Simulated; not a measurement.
# Run report: C, geometry relaxation (part 1 of 2)

System: C (slab, 2 atoms in the cell).
Method: DFT PBE+D3(BJ), scalar-relativistic, plane waves, PAW, no spin polarisation.

It belongs to a series of runs on one base structure; here: sheet relaxed with its cell in the plane. Figures and captions count atoms from 1; the log counts them from 0 in places.

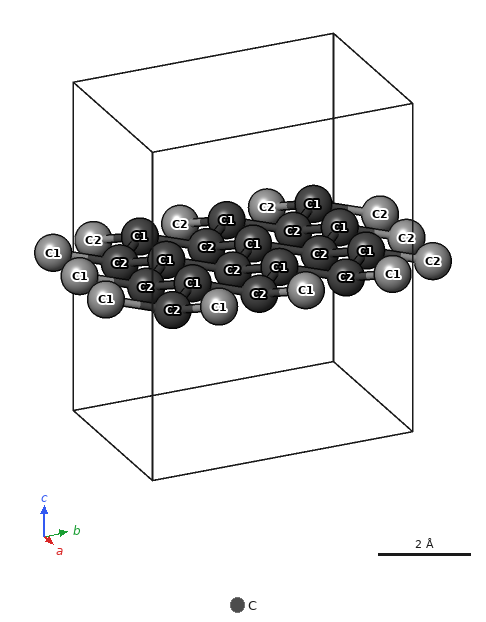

Fig. 1: The input geometry (ball-and-stick view of the 3 × 3 repeat of the cell, with the vacuum cut short, seen slightly off an axis; neighbours outside the cell are drawn fainter; atoms are numbered from 1 in the order of the input). An atom can appear more than once, as a periodic image. Near neighbours in the periodic cell (some may lie outside the picture): C has 3 C at 1.52 Å.

**Results in brief**

```json
{"quantity": "outcome", "value": "converged"}
{"quantity": "electrons treated", "value": "8"}
{"quantity": "free energy", "value": "−502.0657 eV"}
{"quantity": "work function, top face", "value": "4.24 eV"}
{"quantity": "work function, bottom face", "value": "4.24 eV"}
{"quantity": "Fermi energy", "value": "−2.061 eV"}
{"quantity": "gap on the k-point mesh", "value": "none (metallic)"}
{"quantity": "final volume", "value": "91.11 Å³"}
{"quantity": "work function (upper face)", "value": "4.24 eV"}
{"quantity": "largest force (length of the vector) at the end", "value": "under 0.001 eV/Å"}
{"quantity": "hardware", "value": "4 threads of Arm Neoverse N1, 24 GiB of memory available, shared host"}
{"quantity": "wall time", "value": "16 s (CPU time 62 s)"}
{"quantity": "peak memory", "value": "0.45 GiB"}
```

**Input**
```yaml
crystal:
  lattice:
    - [2.57952554, 0.0, 0.0]
    - [-1.28976277, 2.23393465, 0.0]
    - [0.0, 0.0, 17.3040001536]
  atoms:
    - { symbol: C, position: [0.33333333, 0.66666667, 0.5087841005] }
    - { symbol: C, position: [0.66666667, 0.33333333, 0.4912158995] }
basis:
  ecutwfc: 600.0
  fft_grid_basis: typed
kpoints:
  mp_grid: { grid: [15, 15, 1] }
hamiltonian:
  xc: pbe
  dispersion: d3bj
  pseudopotentials: { kind: paw }
scf:
  occupations: { method: gaussian, width: 0.05 }
output:
  forces: true
  eigenvalues: true
  stress: true
efield:
  axis: 3
  dipole_correction: true
  ramp_width: 0.04
relax:
  adjacent_minimum: "off"
  f_tol: 0.02
  max_steps: 60
  cell: { fix: [c, alpha, beta], stress_tol: 0.05 }
```

Launched with:
```bash
dft run input.yaml --threads 4 --pin off --max-ram 8847MiB --backend cpu --events-out ev --progress --plain --runs-dir out
```

**Log**
```
Engine: dft, aarch64-unknown-linux-gnu
Pseudopotentials: kind: paw
Pseudopotential: C, paw, valence charge 4, recommended cutoff 420 eV (normal), C.paw
Functional definition: PBE
  parameter kappa = 0.804
  parameter beta = 0.06672455060314922
  exchange = pbe_x(kappa = kappa, mu = beta*pi^2/3)
  correlation = pbe_c(beta = beta)
Crystal: 2 atoms, lattice volume = 99.714 Å³
Basis set: ecut = 600 eV, 3297 PW (Γ), exchange–correlation on 48×48×288 points (8 copies of the dense FFT grid, shifted against one another)
Bands: 8, of which v1, the nominal top of the filled ones, is band 4 counted from 1 (3 counted from 0)
Symmetry: 6 space group operations
k-points: 27 of 225 (time reversal used)
Non-local potential: C, projectors of the file, l = 0: 2, l = 1: 2, l = 2: 1
PAW form: soft (Blöchl's): semilocal exchange-correlation on the pseudo side does not see the compensation charge
PAW one-centre angular grid: C, 110 points (default); XC on 64 Gauss nodes
Initial density: superposition of atomic densities (neutral atoms: chi_scale 0, normalization atom), corrected by the library's trained network
Initial wavefunctions: pseudopotential atomic-orbital guess
Functional: x = pbe(κ = 0.804, μ = 0.2195149727645171), c = pbe(β = 0.06672455060314922)
SCF iter   1: F=—  HF=-501.041598 eV  |F-HF|=—  |Δ(HF+E_count)|=         —  Δρ=1.73e-3  dr2=1.97e-3  ethr=1.77e-3  p=0.000 e·Å  D=1.32e-14 V/Å  ΔV_dip=-0.00 eV  dr2_dipole=3.08e-10  V_vac-E_F(+/−)=4.90/4.90 eV  ⟨swp⟩=5.6  Hψ=1708  notcnv=0
efield: sawtooth ramp at fractional position 0.9800 (placed from the atoms, in the widest stretch of the axis that holds none; the zero of the levels goes with the place), width 0.0400; the density the first Hamiltonian is built on has a dipole p = 0.000 e·Å; the dipole correction subtracts the counter field D = 1.32e-14 V/Å, which shifts the + side's vacuum level by -0.00 eV against the − side's; the planar-averaged density in the ramp window peaks in size at 8.4e-6 e/Å³
preconditioner: auto → LDOS  [metal: Δε(μ)=0.000 eV  Ē_g=14.994 eV  σ=0.050 eV  W_gap=0.00  n_scr=8 (ndim 8)  ℏωp=10.5 eV  f_vac=0.754  D(μ)=0.40/eV (n_scr^D=4)  β→1.0]
SCF iter   2: F=—  HF=-501.042443 eV  |F-HF|=—  |Δ(HF+E_count)|=   8.44e-4  Δρ=3.91e-4  dr2=1.15e-4  ethr=2.46e-5  p=0.000 e·Å  D=5.67e-6 V/Å  ΔV_dip=-0.00 eV  dr2_dipole=9.48e-10  V_vac-E_F(+/−)=4.87/4.87 eV  ⟨swp⟩=3.4  Hψ=700  notcnv=0
SCF iter   3: F=—  HF=-501.042462 eV  |F-HF|=—  |Δ(HF+E_count)|=   1.92e-5  Δρ=1.14e-4  dr2=6.73e-6  ethr=1.44e-6  p=-0.000 e·Å  D=-7.46e-6 V/Å  ΔV_dip=0.00 eV  dr2_dipole=3.58e-10  V_vac-E_F(+/−)=4.86/4.86 eV  ⟨swp⟩=2.3  Hψ=413  notcnv=0
SCF iter   4: F=—  HF=-501.042479 eV  |F-HF|=—  |Δ(HF+E_count)|=   1.75e-5  Δρ=3.18e-5  dr2=5.91e-7  ethr=8.41e-8  p=0.000 e·Å  D=1.87e-6 V/Å  ΔV_dip=-0.00 eV  dr2_dipole=4.14e-11  V_vac-E_F(+/−)=4.86/4.86 eV  ⟨swp⟩=2.4  Hψ=372  notcnv=0
iter 5 did not close the SCF: its close was put off for the readings that it lacked (scf_convergence_deferred on its scf_iter line)
SCF iter   5: F=-501.042480 eV  HF=-501.042480 eV  |F-HF|=8.20e-8  |Δ(HF+E_count)|=   7.69e-7  Δρ=6.02e-6  dr2=1.92e-8  ethr=7.39e-9  p=-0.000 e·Å  D=-2.41e-6 V/Å  ΔV_dip=0.00 eV  dr2_dipole=7.57e-11  V_vac-E_F(+/−)=4.86/4.86 eV  ⟨swp⟩=2.5  Hψ=326  notcnv=0
iter 6 did not close the SCF: its close was put off until two iterations running show no level that it waits for move by more than its bar (scf_convergence_deferred on its scf_iter line)
SCF iter   6: F=-501.042480 eV  HF=-501.042480 eV  |F-HF|=2.09e-9  |Δ(HF+E_count)|=   8.33e-8  Δρ=8.45e-7  dr2=7.84e-10  ethr=2.40e-10  p=0.000 e·Å  D=1.74e-6 V/Å  ΔV_dip=-0.00 eV  dr2_dipole=4.52e-11  V_vac-E_F(+/−)=4.86/4.86 eV  ⟨swp⟩=5.7  Hψ=1263  notcnv=0
iter 7 did not close the SCF: its close was put off until two iterations running show no level that it waits for move by more than its bar (scf_convergence_deferred on its scf_iter line)
SCF iter   7: F=-501.042480 eV  HF=-501.042480 eV  |F-HF|=2.99e-10  |Δ(HF+E_count)|=   2.27e-9  Δρ=1.61e-7  dr2=2.86e-11  ethr=9.80e-12  p=-0.000 e·Å  D=-2.32e-7 V/Å  ΔV_dip=0.00 eV  dr2_dipole=1.27e-12  V_vac-E_F(+/−)=4.86/4.86 eV  ⟨swp⟩=3.1  Hψ=983  notcnv=0
SCF iter   8: F=-501.042480 eV  HF=-501.042480 eV  |F-HF|=2.21e-11  |Δ(HF+E_count)|=  2.94e-10  Δρ=2.09e-8  dr2=6.24e-13  ethr=1.00e-12  p=-0.000 e·Å  D=-9.16e-8 V/Å  ΔV_dip=0.00 eV  dr2_dipole=5.85e-14  V_vac-E_F(+/−)=4.86/4.86 eV  ⟨swp⟩=1.5  Hψ=723  notcnv=0
SCF 1 converged in 8 iterations: F = -501.042480 eV  dr2 = 6.24e-13
  greatest PAW one-centre occupation: 0.650 electrons in one spin orbital (limit 2), on the C atom at site 0 (counted from 0), in its partial waves of l = 0
relax step   1: F+E_penalty+E_count = -501.04248012 eV  Δ(F+E_penalty+E_count) = +0.000e0 eV  max|allowed force component| = 4.985e0 eV/Å  Δτ_max = 0.0000 Å  P = -6.293 GPa  Ω = 99.714 Å³  fix = [c, alpha, beta]  reactions: c -2.435 GPa  (8 SCF iters, dr2 threshold 1.00e-7 eV, accepted)
Crystal: 2 atoms, lattice volume = 101.632 Å³
Basis set: ecut = 600 eV, 3333 PW (Γ), exchange–correlation on 48×48×288 points (8 copies of the dense FFT grid, shifted against one another)
Initial density: handed on by an earlier stage of this run
Initial wavefunctions: those handed on with the density
iter 1 solved again at ethr=1.23e-3 eV; its pass at ethr=3.10e-3 eV (dr2=9.80e-2 eV) is discarded
SCF iter   1: F=—  HF=-501.641352 eV  |F-HF|=—  |Δ(HF+E_count)|=         —  Δρ=1.75e-2  dr2=9.64e-2  ethr=1.23e-3  p=-0.000 e·Å  D=-9.16e-8 V/Å  ΔV_dip=0.00 eV  dr2_dipole=2.93e-15  V_vac-E_F(+/−)=4.67/4.67 eV  ⟨swp⟩=1.0  Hψ=2239  notcnv=0
efield: sawtooth ramp at fractional position 0.9800 (handed on by an earlier solve), width 0.0400; the density the first Hamiltonian is built on has a dipole p = -0.000 e·Å; the dipole correction subtracts the counter field D = -9.16e-8 V/Å, which shifts the + side's vacuum level by +0.00 eV against the − side's; the planar-averaged density in the ramp window peaks in size at 3.5e-8 e/Å³
preconditioner: auto → LDOS  [metal: Δε(μ)=0.000 eV  Ē_g=15.265 eV  σ=0.050 eV  W_gap=0.00  n_scr=8 (ndim 8)  ℏωp=10.4 eV  f_vac=0.763  D(μ)=0.40/eV (n_scr^D=4)  β→1.0]
SCF iter   2: F=—  HF=-501.626707 eV  |F-HF|=—  |Δ(HF+E_count)|=   1.46e-2  Δρ=4.00e-3  dr2=9.42e-3  ethr=1.21e-3  p=0.000 e·Å  D=5.70e-8 V/Å  ΔV_dip=-0.00 eV  dr2_dipole=8.82e-15  V_vac-E_F(+/−)=4.67/4.67 eV  ⟨swp⟩=2.8  Hψ=433  notcnv=0
SCF iter   3: F=—  HF=-501.623347 eV  |F-HF|=—  |Δ(HF+E_count)|=   3.36e-3  Δρ=3.41e-4  dr2=4.04e-5  ethr=1.18e-4  p=-0.000 e·Å  D=-1.23e-7 V/Å  ΔV_dip=0.00 eV  dr2_dipole=5.70e-14  V_vac-E_F(+/−)=4.69/4.69 eV  ⟨swp⟩=2.4  Hψ=391  notcnv=0
SCF iter   4: F=—  HF=-501.623395 eV  |F-HF|=—  |Δ(HF+E_count)|=   4.84e-5  Δρ=4.76e-5  dr2=8.58e-7  ethr=5.04e-7  p=0.000 e·Å  D=2.66e-8 V/Å  ΔV_dip=-0.00 eV  dr2_dipole=1.37e-14  V_vac-E_F(+/−)=4.70/4.70 eV  ⟨swp⟩=2.4  Hψ=402  notcnv=0
iter 5 did not close the SCF: its close was put off until two iterations running show no level that it waits for move by more than its bar (scf_convergence_deferred on its scf_iter line)
SCF iter   5: F=-501.623400 eV  HF=-501.623400 eV  |F-HF|=3.53e-7  |Δ(HF+E_count)|=   4.58e-6  Δρ=8.16e-6  dr2=4.22e-8  ethr=2.50e-9  p=-0.000 e·Å  D=-4.38e-8 V/Å  ΔV_dip=0.00 eV  dr2_dipole=6.54e-15  V_vac-E_F(+/−)=4.70/4.70 eV  ⟨swp⟩=9.1  Hψ=1416  notcnv=0
iter 6 did not close the SCF: its close was put off until two iterations running show no level that it waits for move by more than its bar (scf_convergence_deferred on its scf_iter line)
SCF iter   6: F=-501.623400 eV  HF=-501.623400 eV  |F-HF|=7.21e-9  |Δ(HF+E_count)|=   3.54e-7  Δρ=9.84e-7  dr2=5.19e-10  ethr=5.27e-10  p=0.000 e·Å  D=3.95e-8 V/Å  ΔV_dip=-0.00 eV  dr2_dipole=5.30e-15  V_vac-E_F(+/−)=4.70/4.70 eV  ⟨swp⟩=4.6  Hψ=1184  notcnv=0
iter 7 did not close the SCF: its close was put off until two iterations running show no level that it waits for move by more than its bar (scf_convergence_deferred on its scf_iter line)
SCF iter   7: F=-501.623400 eV  HF=-501.623400 eV  |F-HF|=1.46e-10  |Δ(HF+E_count)|=   7.16e-9  Δρ=8.72e-8  dr2=4.90e-12  ethr=6.49e-12  p=-0.000 e·Å  D=-2.69e-8 V/Å  ΔV_dip=0.00 eV  dr2_dipole=2.16e-15  V_vac-E_F(+/−)=4.70/4.70 eV  ⟨swp⟩=2.0  Hψ=986  notcnv=0
SCF iter   8: F=-501.623400 eV  HF=-501.623400 eV  |F-HF|=1.53e-11  |Δ(HF+E_count)|=  1.29e-10  Δρ=2.28e-8  dr2=4.41e-13  ethr=1.00e-12  p=0.000 e·Å  D=2.16e-8 V/Å  ΔV_dip=-0.00 eV  dr2_dipole=1.33e-15  V_vac-E_F(+/−)=4.70/4.70 eV  ⟨swp⟩=1.0  Hψ=550  notcnv=0
SCF 2 converged in 8 iterations: F = -501.623400 eV  dr2 = 4.41e-13
  greatest PAW one-centre occupation: 0.642 electrons in one spin orbital (limit 2), on the C atom at site 0 (counted from 0), in its partial waves of l = 0
relax step   2: F+E_penalty+E_count = -501.62340016 eV  Δ(F+E_penalty+E_count) = -5.809e-1 eV  max|allowed force component| = 1.409e0 eV/Å  Δτ_max = 0.1954 Å  P = -6.991 GPa  Ω = 101.632 Å³  energy of the carried Pulay correction = -5.256e-5 eV  fix = [c, alpha, beta]  reactions: c -0.193 GPa  (8 SCF iters, dr2 threshold 2.00e-7 eV, accepted)
Crystal: 2 atoms, lattice volume = 94.619 Å³
Basis set: ecut = 600 eV, 3057 PW (Γ), exchange–correlation on 48×48×288 points (8 copies of the dense FFT grid, shifted against one another)
iter 1 solved again at ethr=1.20e-3 eV; its pass at ethr=3.10e-3 eV (dr2=9.61e-2 eV) is discarded
SCF iter   1: F=—  HF=-502.058175 eV  |F-HF|=—  |Δ(HF+E_count)|=         —  Δρ=1.05e-2  dr2=9.79e-2  ethr=1.20e-3  p=0.000 e·Å  D=2.16e-8 V/Å  ΔV_dip=-0.00 eV  dr2_dipole=1.00e-13  V_vac-E_F(+/−)=5.09/5.09 eV  ⟨swp⟩=1.0  Hψ=2155  notcnv=0
efield: sawtooth ramp at fractional position 0.9800 (handed on by an earlier solve), width 0.0400; the density the first Hamiltonian is built on has a dipole p = 0.000 e·Å; the dipole correction subtracts the counter field D = 2.16e-8 V/Å, which shifts the + side's vacuum level by -0.00 eV against the − side's; the planar-averaged density in the ramp window peaks in size at 3.0e-8 e/Å³
preconditioner: auto → LDOS  [metal: Δε(μ)=0.000 eV  Ē_g=16.413 eV  σ=0.050 eV  W_gap=0.00  n_scr=8 (ndim 8)  ℏωp=10.8 eV  f_vac=0.760  D(μ)=0.40/eV (n_scr^D=4)  β→1.0]
SCF iter   2: F=—  HF=-502.016332 eV  |F-HF|=—  |Δ(HF+E_count)|=   4.18e-2  Δρ=3.00e-3  dr2=4.51e-3  ethr=1.20e-3  p=0.000 e·Å  D=9.89e-7 V/Å  ΔV_dip=-0.00 eV  dr2_dipole=2.96e-12  V_vac-E_F(+/−)=4.34/4.34 eV  ⟨swp⟩=3.1  Hψ=585  notcnv=0
SCF iter   3: F=—  HF=-502.017261 eV  |F-HF|=—  |Δ(HF+E_count)|=   9.29e-4  Δρ=2.98e-4  dr2=6.90e-5  ethr=5.64e-5  p=-0.000 e·Å  D=-1.85e-7 V/Å  ΔV_dip=0.00 eV  dr2_dipole=1.91e-13  V_vac-E_F(+/−)=4.43/4.43 eV  ⟨swp⟩=3.3  Hψ=608  notcnv=0
SCF iter   4: F=—  HF=-502.017337 eV  |F-HF|=—  |Δ(HF+E_count)|=   7.59e-5  Δρ=2.06e-5  dr2=3.20e-7  ethr=8.62e-7  p=0.000 e·Å  D=2.74e-7 V/Å  ΔV_dip=-0.00 eV  dr2_dipole=2.88e-13  V_vac-E_F(+/−)=4.40/4.40 eV  ⟨swp⟩=2.5  Hψ=432  notcnv=0
iter 5 did not close the SCF: its close was put off until two iterations running show no level that it waits for move by more than its bar (scf_convergence_deferred on its scf_iter line)
SCF iter   5: F=-502.017338 eV  HF=-502.017338 eV  |F-HF|=8.84e-9  |Δ(HF+E_count)|=   1.14e-6  Δρ=1.65e-6  dr2=1.94e-9  ethr=2.50e-9  p=-0.000 e·Å  D=-1.74e-7 V/Å  ΔV_dip=0.00 eV  dr2_dipole=1.62e-13  V_vac-E_F(+/−)=4.40/4.40 eV  ⟨swp⟩=9.1  Hψ=1425  notcnv=0
iter 6 did not close the SCF: its close was put off until two iterations running show no level that it waits for move by more than its bar (scf_convergence_deferred on its scf_iter line)
SCF iter   6: F=-502.017338 eV  HF=-502.017338 eV  |F-HF|=7.40e-10  |Δ(HF+E_count)|=   8.44e-9  Δρ=3.61e-7  dr2=7.96e-11  ethr=2.42e-11  p=0.000 e·Å  D=1.96e-7 V/Å  ΔV_dip=-0.00 eV  dr2_dipole=2.09e-13  V_vac-E_F(+/−)=4.40/4.40 eV  ⟨swp⟩=3.2  Hψ=1004  notcnv=0
SCF iter   7: F=-502.017338 eV  HF=-502.017338 eV  |F-HF|=1.88e-10  |Δ(HF+E_count)|=  5.73e-10  Δρ=8.95e-8  dr2=6.40e-12  ethr=1.00e-12  p=-0.000 e·Å  D=-9.79e-8 V/Å  ΔV_dip=0.00 eV  dr2_dipole=5.04e-14  V_vac-E_F(+/−)=4.40/4.40 eV  ⟨swp⟩=2.2  Hψ=937  notcnv=0
SCF 3 converged in 7 iterations: F = -502.017338 eV  dr2 = 6.40e-12
  greatest PAW one-centre occupation: 0.661 electrons in one spin orbital (limit 2), on the C atom at site 0 (counted from 0), in its partial waves of l = 0
relax step   3: F+E_penalty+E_count = -502.01733807 eV  Δ(F+E_penalty+E_count) = -3.939e-1 eV  max|allowed force component| = 5.387e-2 eV/Å  Δτ_max = 0.0450 Å  P = -2.855 GPa  Ω = 94.619 Å³  energy of the carried Pulay correction = +1.482e-4 eV  fix = [c, alpha, beta]  reactions: c -0.002 GPa  (7 SCF iters, dr2 threshold 2.00e-7 eV, accepted)
Crystal: 2 atoms, lattice volume = 90.208 Å³
Basis set: ecut = 600 eV, 2985 PW (Γ), exchange–correlation on 48×48×288 points (8 copies of the dense FFT grid, shifted against one another)
iter 1 solved again at ethr=5.56e-4 eV; its pass at ethr=3.10e-3 eV (dr2=4.45e-2 eV) is discarded
```
